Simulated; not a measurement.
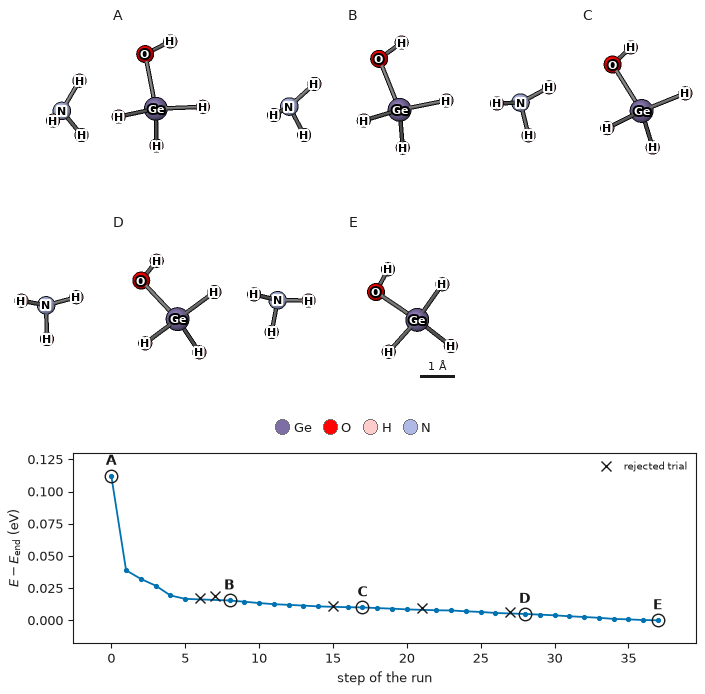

Frames of a relaxation of GeNH₇O, marked on the history of the run. The picture is a ball-and-stick view, seen at a tilt.

The run was meant to prepare an end point of a later path (reaction) calculation, from a guessed geometry; whether the relaxed structure still is that end point isn't judged here.

The calculation used RKS PBE0-D4/def2-SVPD. (no spin polarisation; force threshold 0.03 eV/Å; at most 50 steps)

> What happens along the run?

Over 32 accepted moves (37 points after the start) the energy falls by 0.112 eV. The largest force component goes from 0.64 to 0.022 eV/Å. The line search rejected the trial steps at points 6, 7, 15, 21, 27 of the run, counted from 0. The forces were under the threshold at step 19 (counted from 0), but the run went on from there. The largest move after the best rigid fit is that of an H atom, 1.83 Å. By element the largest moves are H 1.83 Å, O 0.92 Å, N 0.86 Å, Ge 0.85 Å. Among the contacts that change: H–N 1.034 → 1.020 Å, Ge–O 1.783 → 1.797 Å, Ge–H 1.545 → 1.539 Å. Bond angles that change, for instance: H–N–H 109.4° → 106.7°, O–Ge–H 106.1° → 103.6°, O–Ge–H 107.0° → 109.3°. From step 0 to 8: an H atom moves most (0.51 Å), energy −0.097 eV. From step 8 to 17: an H atom moves most (0.56 Å), energy −0.005 eV. From step 17 to 28: an H atom moves most (0.51 Å), energy −0.005 eV. From step 28 to 37: an H atom moves most (0.53 Å), energy −0.005 eV.

```json
{"step": "0", "E − E(0), eV": "0.0000", "largest force component, eV/Å": "0.6399", "note": ""}
{"step": "1", "E − E(0), eV": "-0.0733", "largest force component, eV/Å": "0.3292", "note": ""}
{"step": "2", "E − E(0), eV": "-0.0800", "largest force component, eV/Å": "0.3831", "note": ""}
{"step": "3", "E − E(0), eV": "-0.0852", "largest force component, eV/Å": "0.2360", "note": ""}
{"step": "4", "E − E(0), eV": "-0.0928", "largest force component, eV/Å": "0.0897", "note": ""}
{"step": "5", "E − E(0), eV": "-0.0955", "largest force component, eV/Å": "0.1369", "note": ""}
{"step": "6", "E − E(0), eV": "-0.0948", "largest force component, eV/Å": "0.2876", "note": "rejected"}
{"step": "7", "E − E(0), eV": "-0.0932", "largest force component, eV/Å": "0.4913", "note": "rejected"}
{"step": "8", "E − E(0), eV": "-0.0968", "largest force component, eV/Å": "0.0593", "note": ""}
{"step": "9", "E − E(0), eV": "-0.0977", "largest force component, eV/Å": "0.1359", "note": ""}
{"step": "10", "E − E(0), eV": "-0.0987", "largest force component, eV/Å": "0.0605", "note": ""}
{"step": "11", "E − E(0), eV": "-0.0996", "largest force component, eV/Å": "0.0767", "note": ""}
{"step": "13", "E − E(0), eV": "-0.1007", "largest force component, eV/Å": "0.0672", "note": ""}
{"step": "14", "E − E(0), eV": "-0.1013", "largest force component, eV/Å": "0.0456", "note": ""}
{"step": "16", "E − E(0), eV": "-0.1020", "largest force component, eV/Å": "0.0481", "note": ""}
{"step": "17", "E − E(0), eV": "-0.1021", "largest force component, eV/Å": "0.1172", "note": ""}
{"step": "19", "E − E(0), eV": "-0.1031", "largest force component, eV/Å": "0.0051", "note": ""}
{"step": "20", "E − E(0), eV": "-0.1037", "largest force component, eV/Å": "0.0332", "note": ""}
{"step": "21", "E − E(0), eV": "-0.1022", "largest force component, eV/Å": "0.1992", "note": "rejected"}
{"step": "23", "E − E(0), eV": "-0.1045", "largest force component, eV/Å": "0.0945", "note": ""}
{"step": "24", "E − E(0), eV": "-0.1052", "largest force component, eV/Å": "0.0726", "note": ""}
{"step": "26", "E − E(0), eV": "-0.1065", "largest force component, eV/Å": "0.0296", "note": ""}
{"step": "27", "E − E(0), eV": "-0.1058", "largest force component, eV/Å": "0.1479", "note": "rejected"}
{"step": "28", "E − E(0), eV": "-0.1072", "largest force component, eV/Å": "0.0421", "note": ""}
{"step": "30", "E − E(0), eV": "-0.1083", "largest force component, eV/Å": "0.0904", "note": ""}
{"step": "31", "E − E(0), eV": "-0.1090", "largest force component, eV/Å": "0.1364", "note": ""}
{"step": "33", "E − E(0), eV": "-0.1102", "largest force component, eV/Å": "0.0707", "note": ""}
{"step": "34", "E − E(0), eV": "-0.1111", "largest force component, eV/Å": "0.0540", "note": ""}
{"step": "36", "E − E(0), eV": "-0.1119", "largest force component, eV/Å": "0.0347", "note": ""}
{"step": "37", "E − E(0), eV": "-0.1122", "largest force component, eV/Å": "0.0225", "note": ""}
```

Limits of the set-up: the start holds two separate molecules, 2.2 Å apart at their closest, whose relative position is a soft coordinate.

Timing: the PBE0-D4/def2-SVPD relaxation behind this (10 atoms in its input) needed 76 s on 4 threads of Intel Xeon at 2.6 GHz (Ice Lake), with a peak memory of 0.41 GiB. Command: `dft run input.yaml --threads 4 --pin off --max-ram 5120MiB --backend cpu --events-out ev --progress --plain --runs-dir out`. The host was shared, and the program was a development build.
